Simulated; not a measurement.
Geometry relaxation, with input and output: HfH$_{3}$SCl$_{2}$OF

HfH$_{3}$SCl$_{2}$OF, computed with RKS B3LYP-D4/def2-SVP.

The input holds or restrains some coordinates. It belongs to a series of runs on one base structure; here: pulled along the bonds that form and break, towards end A. Figures and captions count atoms from 1; the log counts them from 0 in places.

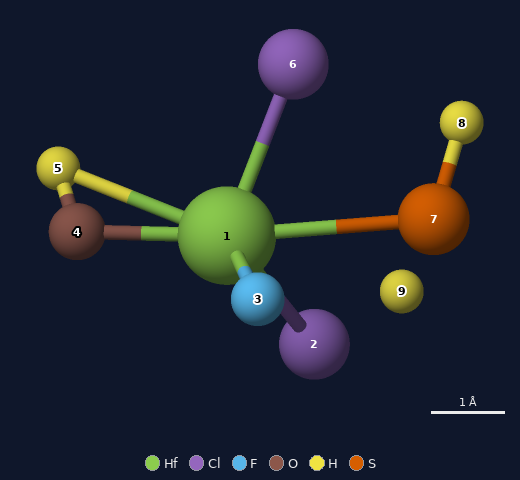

**Figure 1.** The starting structure (ball-and-stick view, seen at a tilt; atoms are numbered from 1 in the order of the input). Sticks mark near contacts. Bond lengths as drawn: Cl–Hf 2.52 to 2.87 Å, F–Hf 1.98 Å, Hf–O 2.07 Å, Hf–S 2.85 Å, H–Hf 2.59 Å, H–O 1.01 Å and H–S 1.40 Å.

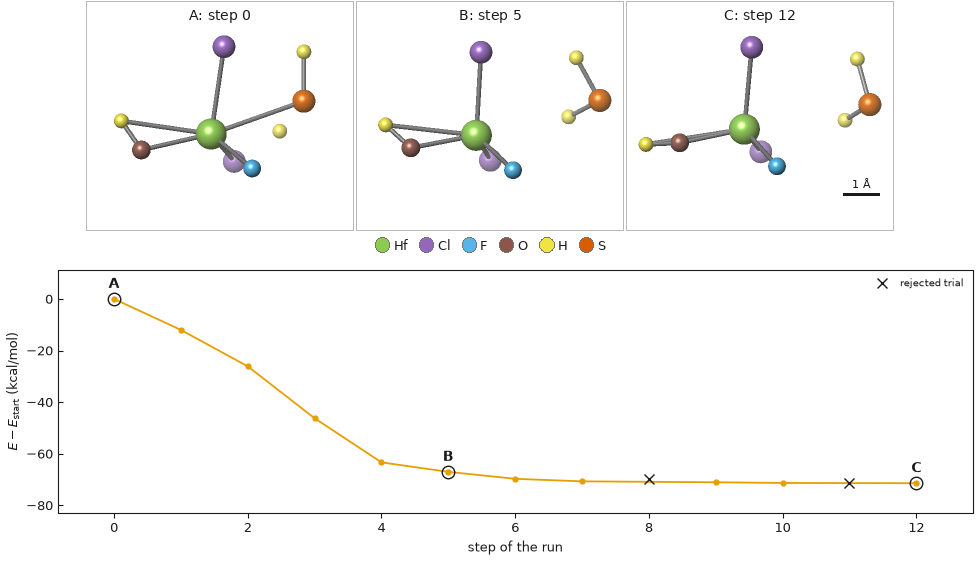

**Figure 2.** Frames of the restrained relaxation (ball-and-stick view, seen at a tilt) above the curves, on which the letters mark them (the first geometry is step 0 here and step 1 in the log).

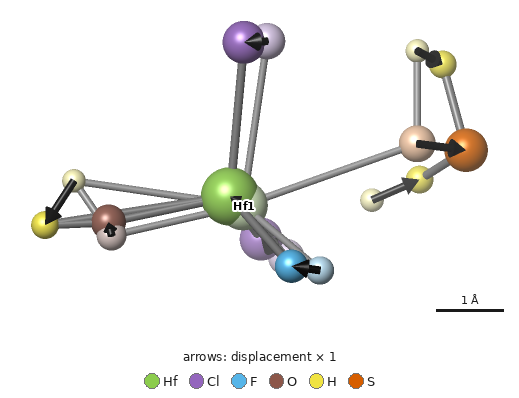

**Figure 3.** Start (faint) and end (solid) with the displacements as black arrows, at true length (ball-and-stick view, seen at a tilt). The two geometries are laid on each other by the best rigid fit. After 12 geometry steps the energy has fallen by 71.4 kcal/mol. Largest force component: 2.8 eV/Å at the start, 1.2 eV/Å at the end. The line search rejected the trial steps at points 8, 11 (counted from 0) and went back. H5 moves most after the best rigid fit: 0.81 Å. Largest moves by element: H 0.81 Å, S 0.80 Å, Cl 0.60 Å, F 0.44 Å, Hf 0.24 Å, O 0.22 Å. Among the contacts that change: Hf1–S7 2.850 → 3.742 Å, Hf1–Cl2 2.870 → 2.484 Å, S7–H9 1.757 → 1.381 Å, Hf1–H5 2.587 → 2.846 Å. Bonds break: Hf1–S7 (2.85 → 3.74 Å). Among the angles that change: Hf1–O4–H5 109.5° → 170.6°, Hf1–H5–O4 48.9° → 6.2°, O4–Hf1–H5 21.6° → 3.1°. (Atoms are counted from 1 in the order of the input.)

The input and output of the run follow.

## Input
```yaml
crystal:
  periodic: [false, false, false]
  atoms:
    - { symbol: Hf, position_ang: [0.0, 0.0, 0.0] }
    - { symbol: Cl, position_ang: [0.0, 0.0, 2.87] }
    - { symbol: F, position_ang: [1.8671, 0.0, -0.6593] }
    - { symbol: O, position_ang: [-0.975, 1.6891, -0.6893] }
    - { symbol: H, position_ang: [-1.9328, 1.4584, -0.9117] }
    - { symbol: Cl, position_ang: [-1.1869, -2.0563, -0.8392] }
    - { symbol: S, position_ang: [1.0605, -2.488, 0.8987] }
    - { symbol: H, position_ang: [0.1806, -3.5219, 0.5568] }
    - { symbol: H, position_ang: [0.6263, -1.4693, 2.2626] }
basis:
  gaussian: { orbitals: def2-SVP }
hamiltonian:
  xc: b3lyp
  dispersion: d4
relax:
  f_tol: 0.15
  max_steps: 25
  restrain:
    - { distance: [0, 6], at: 3.75, k: 30.0 }
    - { distance: [8, 1], at: 2.57, k: 30.0 }
    - { distance: [0, 1], at: 2.52, k: 30.0 }
    - { distance: [8, 6], at: 1.4, k: 30.0 }
```

Run as:
```bash
dft run input.yaml --threads 4 --pin off --max-ram 5120MiB --backend cpu --events-out ev --progress --plain --runs-dir out
```

## Log
```
The last accepted step is kept in [file] (removed where the run ends without a failure and the disk answers)
Engine: dft, aarch64-unknown-linux-gnu
Functional definition: B3LYP
  parameter a0 = 0.2
  parameter ax = 0.72
  parameter ac = 0.81
  exchange = (1 - a0 - ax)*slater_x + ax*b88_x + a0*exact_x
  correlation = (1 - ac)*vwn_rpa_c + ac*lyp_c
1300 factors; integrals over basis functions are off by at most 5.4e-4 eV
mean field evaluation 1: about -41982.5564 eV, gradient 7.0e1 eV
mean field evaluation 2: about -41811.9284 eV, gradient 2.8e2 eV
mean field evaluation 4: about -41992.2854 eV, gradient 9.3e0 eV
mean field evaluation 8: about -41992.5891 eV, gradient 3.6e-1 eV
mean field evaluation 16: about -41992.5895 eV, gradient 5.6e-5 eV
mean field -41992.58947737 eV, -1543.1991996937 hartree, gradient 5.6e-5 eV, S^2 0.000000; 0 other end points of the search recorded, 0 dependent functions left out
the calculation of the forces begins
reference -41992.58981515 eV, -1543.1992121072 hartree; 41, 41 occupied and 88, 88 virtual orbitals, 1300 factors
relax step   1: F+E_penalty+E_count = -41993.02160851 eV  Δ(F+E_penalty+E_count) = +0.000e0 eV  max|allowed force component| = 2.796e0 eV/Å  E_restraint = 27.02247459 eV  max|allowed force component, restraints' pulls added| = 2.976e1 eV/Å  Δτ_max = 0.0000 Å  (30 SCF iters, accepted)
  distance Hf 0 - S 6 = 2.8500 Å
  distance H 8 - Cl 1 = 1.7088 Å
  distance Hf 0 - Cl 1 = 2.8700 Å
  distance H 8 - S 6 = 1.7568 Å
these checks for a lower state are left out or cut short: starts, cluster_reference, orbital_swaps, neighbouring_geometries, increment
1300 factors; integrals over basis functions are off by at most 5.9e-4 eV
mean field -41993.11771738 eV, -1543.2186121562 hartree, gradient 2.0e-5 eV, S^2 0.000000; 0 other end points of the search recorded, 0 dependent functions left out
[... from here on the field's lines of each further geometry are left out, up to the last ...]
relax step   2: F+E_penalty+E_count = -41993.54210736 eV  Δ(F+E_penalty+E_count) = -5.205e-1 eV  max|allowed force component| = 3.239e0 eV/Å  E_restraint = 12.07397653 eV  max|allowed force component, restraints' pulls added| = 2.028e1 eV/Å  Δτ_max = 0.1949 Å  (37 SCF iters, accepted)
relax step   3: F+E_penalty+E_count = -41994.15413391 eV  Δ(F+E_penalty+E_count) = -6.120e-1 eV  max|allowed force component| = 4.478e0 eV/Å  E_restraint = 3.69711390 eV  max|allowed force component, restraints' pulls added| = 9.533e0 eV/Å  Δτ_max = 0.1948 Å  (37 SCF iters, accepted)
relax step   4: F+E_penalty+E_count = -41995.02701434 eV  Δ(F+E_penalty+E_count) = -8.729e-1 eV  max|allowed force component| = 3.775e0 eV/Å  E_restraint = 0.51641931 eV  max|allowed force component, restraints' pulls added| = 4.446e0 eV/Å  Δτ_max = 0.1948 Å  (37 SCF iters, accepted)
relax step   5: F+E_penalty+E_count = -41995.76781422 eV  Δ(F+E_penalty+E_count) = -7.408e-1 eV  max|allowed force component| = 1.471e0 eV/Å  E_restraint = 0.03799258 eV  max|allowed force component, restraints' pulls added| = 8.853e-1 eV/Å  Δτ_max = 0.1947 Å  (35 SCF iters, accepted)
relax step   6: F+E_penalty+E_count = -41995.92776982 eV  Δ(F+E_penalty+E_count) = -1.600e-1 eV  max|allowed force component| = 1.216e0 eV/Å  E_restraint = 0.02242069 eV  max|allowed force component, restraints' pulls added| = 1.005e0 eV/Å  Δτ_max = 0.1927 Å  (37 SCF iters, accepted)
relax step   7: F+E_penalty+E_count = -41996.04418159 eV  Δ(F+E_penalty+E_count) = -1.164e-1 eV  max|allowed force component| = 1.316e0 eV/Å  E_restraint = 0.02769795 eV  max|allowed force component, restraints' pulls added| = 5.505e-1 eV/Å  Δτ_max = 0.1999 Å  (36 SCF iters, accepted)
relax step   8: F+E_penalty+E_count = -41996.08686142 eV  Δ(F+E_penalty+E_count) = -4.268e-2 eV  max|allowed force component| = 1.113e0 eV/Å  E_restraint = 0.02720447 eV  max|allowed force component, restraints' pulls added| = 3.340e-1 eV/Å  Δτ_max = 0.2000 Å  (31 SCF iters, accepted)
relax step   9: F+E_penalty+E_count = -41996.04403168 eV  Δ(F+E_penalty+E_count) = +4.283e-2 eV  max|allowed force component| = 1.708e0 eV/Å  E_restraint = 0.02993641 eV  max|allowed force component, restraints' pulls added| = 1.708e0 eV/Å  Δτ_max = 0.1928 Å  (31 SCF iters, rejected (line search))
relax step  10: F+E_penalty+E_count = -41996.10242463 eV  Δ(F+E_penalty+E_count) = -1.556e-2 eV  max|allowed force component| = 1.104e0 eV/Å  E_restraint = 0.02698657 eV  max|allowed force component, restraints' pulls added| = 1.629e-1 eV/Å  Δτ_max = 0.0963 Å  (31 SCF iters, accepted)
relax step  11: F+E_penalty+E_count = -41996.11376057 eV  Δ(F+E_penalty+E_count) = -1.134e-2 eV  max|allowed force component| = 1.139e0 eV/Å  E_restraint = 0.02662626 eV  max|allowed force component, restraints' pulls added| = 1.366e-1 eV/Å  Δτ_max = 0.0999 Å  (31 SCF iters, accepted)
relax step  12: F+E_penalty+E_count = -41996.11120083 eV  Δ(F+E_penalty+E_count) = +2.560e-3 eV  max|allowed force component| = 1.199e0 eV/Å  E_restraint = 0.02649082 eV  max|allowed force component, restraints' pulls added| = 7.839e-1 eV/Å  Δτ_max = 0.1454 Å  (32 SCF iters, rejected (line search))
the calculation of the forces begins
reference -41995.72470987 eV, -1543.3144173633 hartree; 41, 41 occupied and 88, 88 virtual orbitals, 1300 factors
relax step  13: F+E_penalty+E_count = -41996.11858010 eV  Δ(F+E_penalty+E_count) = -4.820e-3 eV  max|allowed force component| = 1.197e0 eV/Å  E_restraint = 0.02650222 eV  max|allowed force component, restraints' pulls added| = 1.220e-1 eV/Å  Δτ_max = 0.0700 Å  (31 SCF iters, accepted)
  distance Hf 0 - S 6 = 3.7418 Å
  distance H 8 - Cl 1 = 2.5734 Å
  distance Hf 0 - Cl 1 = 2.4836 Å
  distance H 8 - S 6 = 1.3809 Å
1300 factors; integrals over basis functions are off by at most 8.4e-4 eV
mean field -41995.72436865 eV, -1543.3144048234 hartree, gradient 1.8e-5 eV, S^2 0.000000; 1 other end points of the search recorded, 0 dependent functions left out
the calculation of the forces begins
reference -41995.72470987 eV, -1543.3144173633 hartree; 41, 41 occupied and 88, 88 virtual orbitals, 1300 factors
Total energy: -41996.11892132 eV, -1543.3289043668 hartree
Atom 0 at    -0.202576     0.040327    -0.113803 Å, force     0.080295    -0.203048     1.196633 eV/Å
Atom 1 at    -0.307376     0.047887     2.367572 Å, force    -0.019329     0.102837    -1.087819 eV/Å
Atom 2 at     1.556270     0.259395    -0.818470 Å, force    -0.002410     0.003161    -0.001103 eV/Å
Atom 3 at    -1.152098     1.586153    -0.655442 Å, force    -0.121954     0.073818    -0.044446 eV/Å
Atom 4 at    -1.756087     2.274082    -0.949518 Å, force     0.106812    -0.058271     0.031915 eV/Å
Atom 5 at    -1.357338    -1.777215    -1.095351 Å, force    -0.008067     0.001952    -0.004696 eV/Å
Atom 6 at     1.529672    -2.944163     1.333073 Å, force    -0.400708     0.441597     0.295960 eV/Å
Atom 7 at     0.405892    -3.662622     1.085880 Å, force     0.068451     0.062675     0.038420 eV/Å
Atom 8 at     0.923441    -2.211844     2.334659 Å, force     0.296909    -0.424722    -0.424865 eV/Å
Dipole moment:    -0.405030     0.256733    -0.117704 e Å
```

## Trajectory as extended XYZ (Å, eV, eV/Å), 13 frames, from step=1 to step=13
```
9
Properties=species:S:1:pos:R:3:forces:R:3 step=1 energy=-41993.02161
Hf    0.0000    0.0000    0.0000    1.1602  -1.3866  -0.1346
Cl    0.0000    0.0000    2.8700    0.0791   0.0704  -1.8770
F     1.8671    0.0000   -0.6593   -2.1742   0.6962   0.5348
O    -0.9750    1.6891   -0.6893   -0.6802  -2.7964   0.5332
H    -1.9328    1.4584   -0.9117    1.4446   0.7818   0.2282
Cl   -1.1869   -2.0563   -0.8392   -0.9301   2.3614  -0.8018
S     1.0605   -2.4880    0.8987    0.8466   0.4889   1.7065
H     0.1806   -3.5219    0.5568    0.3866   1.1189   0.9234
H     0.6263   -1.4693    2.2626   -0.1326  -1.3345  -1.1128
9
Properties=species:S:1:pos:R:3:forces:R:3 step=2 energy=-41993.54211
Hf   -0.0447    0.1244    0.0253    2.3058  -3.2393   0.7800
Cl   -0.0511    0.1223    2.8203   -0.0994   0.3374  -2.3358
F     1.8406    0.0082   -0.6521   -2.5347   0.8623   0.6990
O    -0.9815    1.6794   -0.6878   -0.9473  -1.1528   0.0373
H    -1.9267    1.4636   -0.9113    0.8235   0.7186   0.0284
Cl   -1.1936   -2.0296   -0.8449   -0.3251   2.5863  -0.1685
S     1.1296   -2.6098    1.0056    0.8829   1.1665   1.4555
H     0.1797   -3.5178    0.5648    0.0233   0.9079   1.0953
H     0.6874   -1.6288    2.1687   -0.1289  -2.1870  -1.5910
9
Properties=species:S:1:pos:R:3:forces:R:3 step=3 energy=-41994.15413
Hf   -0.0714    0.2145    0.0641    2.9544  -4.4783   1.2535
Cl   -0.1028    0.2483    2.7422   -0.1187   0.2862  -2.3994
F     1.8041    0.0226   -0.6412   -2.4986   0.9392   0.7893
O    -0.9935    1.6784   -0.6907   -1.0788   0.2792  -0.4119
H    -1.9247    1.4728   -0.9139    0.1499   0.6205  -0.1771
Cl   -1.1915   -1.9903   -0.8401    0.0134   2.5911   0.2428
S     1.2011   -2.7243    1.0842    0.8755   0.5502   0.7310
H     0.1757   -3.5068    0.5820    0.0549   0.9034   1.0504
H     0.7429   -1.8033    2.1020   -0.3523  -1.6917  -1.0786
9
Properties=species:S:1:pos:R:3:forces:R:3 step=4 energy=-41995.02701
Hf   -0.0762    0.2469    0.0862    1.8366  -3.7750   0.9074
Cl   -0.1335    0.3297    2.6295   -0.0737   0.1563  -1.8151
F     1.7446    0.0556   -0.6209   -1.5325   0.7571   0.5255
O    -1.0152    1.6895   -0.6999   -0.5444   0.3669  -0.2714
H    -1.9368    1.4938   -0.9257   -0.2664   0.4879  -0.2681
Cl   -1.1857   -1.9024   -0.8236    0.2307   2.1984   0.4697
S     1.2983   -2.8738    1.1628    0.0592   0.1060   0.2757
H     0.1755   -3.4819    0.6126    0.4774   0.7656   0.8307
H     0.7687   -1.9453    2.0675   -0.1869  -1.0633  -0.6544
9
Properties=species:S:1:pos:R:3:forces:R:3 step=5 energy=-41995.76781
Hf   -0.0874    0.1682    0.0422    0.7649  -0.3257   1.4713
Cl   -0.1376    0.3245    2.5231   -0.0716  -0.0268  -1.2297
F     1.6993    0.1249   -0.6132   -0.0621   0.3114  -0.0708
O    -1.0339    1.6705   -0.7014   -0.3371  -0.2111  -0.0783
H    -1.9633    1.5439   -0.9542    0.0537   0.4166  -0.1095
Cl   -1.1943   -1.7228   -0.7873   -0.4828  -0.0571  -0.2137
S     1.3898   -3.0128    1.2639   -1.0705   0.3573   0.0602
H     0.2028   -3.4387    0.6620    0.8853   0.3490   0.6049
H     0.7645   -2.0457    2.0534    0.3202  -0.8137  -0.4344
9
Properties=species:S:1:pos:R:3:forces:R:3 step=6 energy=-41995.92777
Hf   -0.0728    0.1230   -0.0201    0.1638  -0.1021   1.0295
Cl   -0.1761    0.2447    2.4593   -0.0249  -0.0063  -1.2164
F     1.7118    0.2151   -0.6932   -0.1979   0.1025   0.0080
O    -1.0133    1.6637   -0.7155   -0.5289  -0.4515   0.0391
H    -1.9722    1.6625   -0.9168    0.5776   0.2753   0.0439
Cl   -1.3462   -1.6824   -0.8987    0.0476   0.1426   0.0684
S     1.4527   -3.0228    1.3423   -1.1132   0.4557   0.0023
H     0.2731   -3.4558    0.7530    0.6895   0.2240   0.4163
H     0.7827   -2.1361    2.1782    0.3864  -0.6403  -0.3913
9
Properties=species:S:1:pos:R:3:forces:R:3 step=7 energy=-41996.04418
Hf   -0.0600    0.1008   -0.0752   -0.0014  -0.3373   1.3162
Cl   -0.1979    0.1557    2.4021    0.0238   0.1002  -1.1144
F     1.6849    0.3227   -0.8055    0.0859  -0.0120  -0.0488
O    -1.0389    1.6102   -0.6985   -0.5505   0.1320  -0.1171
H    -1.9518    1.8614   -0.9172    0.4267   0.0482   0.0701
Cl   -1.3369   -1.7089   -0.9174    0.0349  -0.0012  -0.0495
S     1.4567   -3.0019    1.3653   -0.4112   0.5544   0.2706
H     0.3081   -3.5031    0.8508    0.0411  -0.0152   0.0569
H     0.7756   -2.2249    2.2843    0.3507  -0.4692  -0.3841
9
Properties=species:S:1:pos:R:3:forces:R:3 step=8 energy=-41996.08686
Hf   -0.1026    0.0785   -0.0883   -0.1014  -0.0015   1.0278
Cl   -0.2044    0.1102    2.3922   -0.0127   0.1174  -1.1131
F     1.6377    0.3318   -0.8325   -0.0514  -0.0471   0.0386
O    -1.1030    1.5890   -0.6882    0.2348  -0.3340   0.1842
H    -1.9026    2.0544   -0.9359   -0.1018   0.1569  -0.0594
Cl   -1.3039   -1.7532   -0.9953    0.0444   0.0323   0.0011
S     1.4740   -2.9902    1.3592   -0.3858   0.5216   0.3066
H     0.3172   -3.5616    0.9495    0.0295  -0.0152   0.0198
H     0.8275   -2.2468    2.3278    0.3443  -0.4304  -0.4056
9
Properties=species:S:1:pos:R:3:forces:R:3 step=9 energy=-41996.04403 accepted=F
Hf   -0.1598    0.0458   -0.1212    0.0936  -0.1202   1.2407
Cl   -0.2395    0.0802    2.3584   -0.0363   0.0854  -1.0716
F     1.5895    0.2922   -0.8411   -0.0038  -0.0074  -0.0081
O    -1.1413    1.5795   -0.6453   -1.7076   1.5064  -0.7304
H    -1.8500    2.2398   -0.9389    1.7063  -1.5303   0.6920
Cl   -1.2906   -1.8026   -1.0733   -0.0358  -0.0004  -0.0263
S     1.5019   -2.9689    1.3622   -0.5022   0.4108   0.2916
H     0.3494   -3.6071    1.0244    0.1591   0.0766   0.0640
H     0.8802   -2.2470    2.3634    0.3267  -0.4208  -0.4518
9
Properties=species:S:1:pos:R:3:forces:R:3 step=10 energy=-41996.10242
Hf   -0.1351    0.0644   -0.0972   -0.0374  -0.0318   1.0631
Cl   -0.2309    0.0897    2.3839   -0.0209   0.1102  -1.1035
F     1.6101    0.3095   -0.8319   -0.0476  -0.0301   0.0329
O    -1.1252    1.5840   -0.6744    0.0182  -0.1629   0.0840
H    -1.8613    2.1411   -0.9421    0.0857   0.0196   0.0046
Cl   -1.3085   -1.7672   -1.0353    0.0204   0.0183   0.0035
S     1.4915   -2.9775    1.3522   -0.3922   0.4962   0.3067
H     0.3378   -3.5919    0.9979    0.0406  -0.0011   0.0175
H     0.8613   -2.2402    2.3354    0.3332  -0.4183  -0.4089
9
Properties=species:S:1:pos:R:3:forces:R:3 step=11 energy=-41996.11376
Hf   -0.1720    0.0488   -0.1054    0.0108  -0.1109   1.1391
Cl   -0.2751    0.0645    2.3758   -0.0160   0.1036  -1.0933
F     1.5800    0.2798   -0.8255   -0.0156  -0.0099   0.0119
O    -1.1433    1.5807   -0.6616   -0.0900   0.0036  -0.0035
H    -1.8015    2.2208   -0.9497    0.1366  -0.0614   0.0371
Cl   -1.3361   -1.7730   -1.0689    0.0053  -0.0038  -0.0017
S     1.5161   -2.9607    1.3436   -0.3846   0.4853   0.3085
H     0.3734   -3.6225    1.0437    0.0325   0.0073   0.0159
H     0.8982   -2.2263    2.3366    0.3210  -0.4139  -0.4138
9
Properties=species:S:1:pos:R:3:forces:R:3 step=12 energy=-41996.11120 accepted=F
Hf   -0.2295    0.0282   -0.1113    0.1175  -0.2161   1.1987
Cl   -0.3371    0.0253    2.3703   -0.0163   0.1030  -1.0870
F     1.5309    0.2463   -0.8129   -0.0090   0.0007   0.0069
O    -1.1656    1.5821   -0.6472   -0.6104   0.7839  -0.3565
H    -1.7079    2.3300   -0.9706    0.5751  -0.7552   0.3335
Cl   -1.3738   -1.7901   -1.1034   -0.0152   0.0045  -0.0068
S     1.5511   -2.9365    1.3238   -0.5089   0.4039   0.3194
H     0.4235   -3.6638    1.1084    0.1352   0.0701   0.0119
H     0.9484   -2.2095    2.3315    0.3320  -0.3948  -0.4201
9
Properties=species:S:1:pos:R:3:forces:R:3 step=13 energy=-41996.11858
Hf   -0.2026    0.0403   -0.1138    0.0803  -0.2030   1.1966
Cl   -0.3074    0.0479    2.3676   -0.0193   0.1028  -1.0878
F     1.5563    0.2594   -0.8185   -0.0024   0.0032  -0.0011
O    -1.1521    1.5862   -0.6554   -0.1220   0.0738  -0.0444
H    -1.7561    2.2741   -0.9495    0.1068  -0.0583   0.0319
Cl   -1.3573   -1.7772   -1.0954   -0.0081   0.0020  -0.0047
S     1.5297   -2.9442    1.3331   -0.4007   0.4416   0.2960
H     0.4059   -3.6626    1.0859    0.0685   0.0627   0.0384
H     0.9234   -2.2118    2.3347    0.2969  -0.4247  -0.4249
```

## Key numbers

| quantity | value |
| --- | --- |
| outcome | converged under the restraints of the input |
| total energy | −41996.1189 eV |
| mean-field energy | −41995.7247 eV |
| largest force (length of the vector) at the end, held atoms and coordinates included | 1.216 eV/Å |
| hardware | 4 threads of Arm Neoverse N1, 60 GiB of memory available, shared host |
| wall time | 74 s (CPU time 4.6 min) |
| peak memory | 0.36 GiB |
